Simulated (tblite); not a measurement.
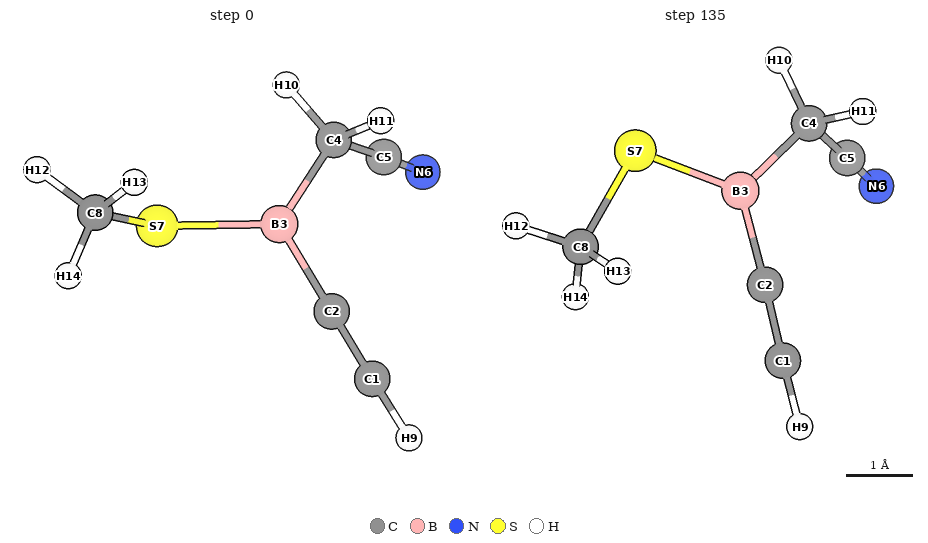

The structure of C5H6BNS before (left) and after (right) a relaxation, at one scale.

Style: ball-and-stick. Shown from a free direction.

Level of theory: GFN2-xTB geometry optimisation, gas phase (tblite). 

Describe what moved and what it gained.

H14 moves most after the best rigid fit: 1.47 Å. By element the largest moves are H 1.47 Å, S 1.38 Å, C 1.03 Å, B 0.51 Å, N 0.33 Å. Near-neighbour distances that change, for instance: B3–S7 1.895 → 1.774 Å, C2–B3 1.562 → 1.502 Å, C5–N6 1.178 → 1.144 Å, C4–H11 1.125 → 1.095 Å. Bond angles that change, for instance: B3–S7–C8 111.2° → 103.5°, C2–B3–C4 113.1° → 120.7°, B3–C4–H10 107.5° → 112.1°. Among other motions, groups turn about S7–C8 by about 40°. Over 135 geometry steps the energy falls by 123.5 kJ/mol. Cost: 1.4 s on 1 thread of Arm Neoverse N1, on a shared host.
